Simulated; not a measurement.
# Si on Mg(0001): the work function

The potential energy of an electron, averaged over planes parallel to the surface, for a clean slab of Mg(0001) and one with Si on its upper face (PBE). Zero is each slab's Fermi level.

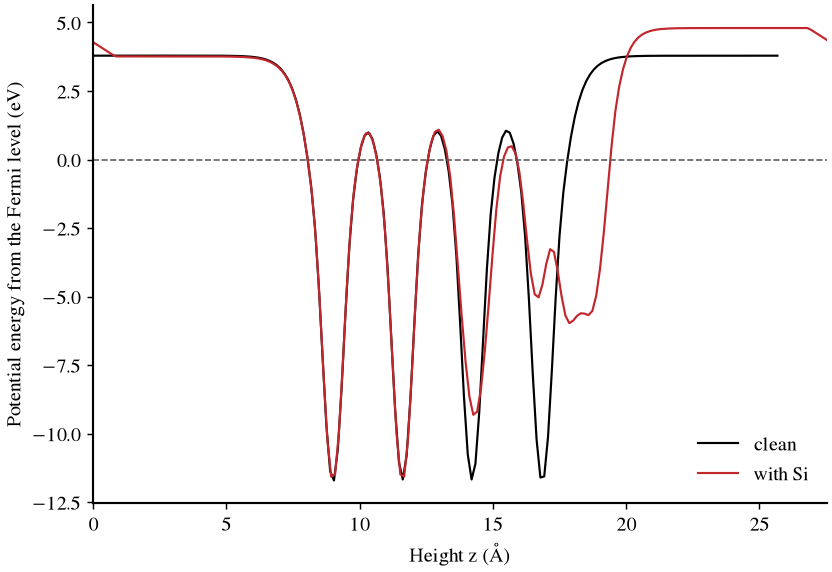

There is one Si atom to 17.8 Å² of surface. Si raises the work function of the covered face from 3.79 to 4.80 eV; the bare lower face of the same slab stays at 3.76 eV. A rise means that the layer carries a dipole with its negative end outwards, of 0.10 e Å for each adsorbate. The slopes at the cell's edges are the counter-step of the dipole correction.

Unless a measurement is named, the values are calculated.

Run times and hardware (PBE, cutoff 420 eV), all on 4 threads of Arm Neoverse V1, shared host:

| run | formula | atoms | k-mesh | wall time |
| --- | --- | --- | --- | --- |
| relaxation of atoms | Mg | 4 | 12×12×1 | 3.8 s |
| relaxation of atoms and DOS | Mg8Si | 18 | 6×6×1 | 6.5 min |
